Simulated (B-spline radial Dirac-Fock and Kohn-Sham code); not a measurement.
The rutherfordium atom. Level of theory: Dirac partial waves in the static Dirac–Fock field with Furness–McCarthy exchange, no polarisation or absorption; calculated with a radial B-spline solver.

Before looking at the plot, say what to expect. Its caption: Differential cross section for elastic electron scattering and the Sherman function against angle at 60.8 keV, computed at the marked angles.

At 60.8 keV the cross section is 827 bohr²/sr at 0°, 7.7 × 10⁻⁴ at 90° and 6.4 × 10⁻⁴ at 180°, without a marked minimum on this grid; among the marked angles the Sherman function is largest in size at 120° (−0.60); the integral is 1.44 bohr².

The computed plot:

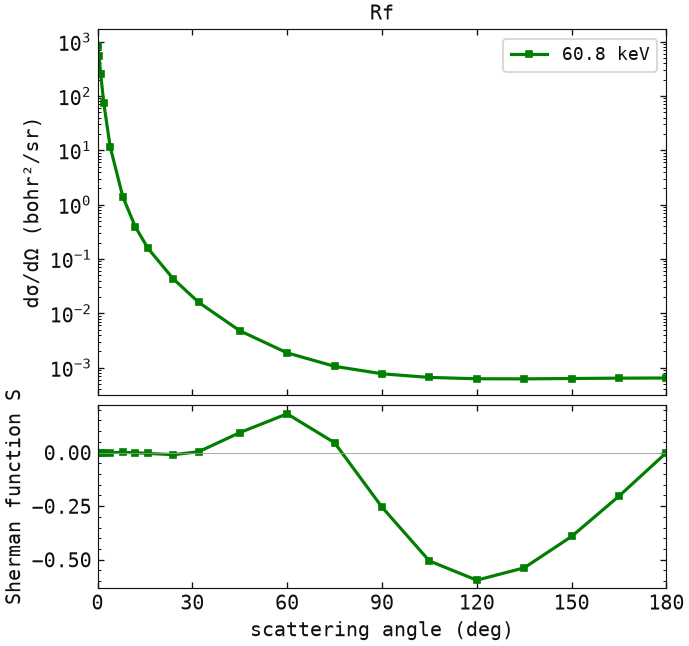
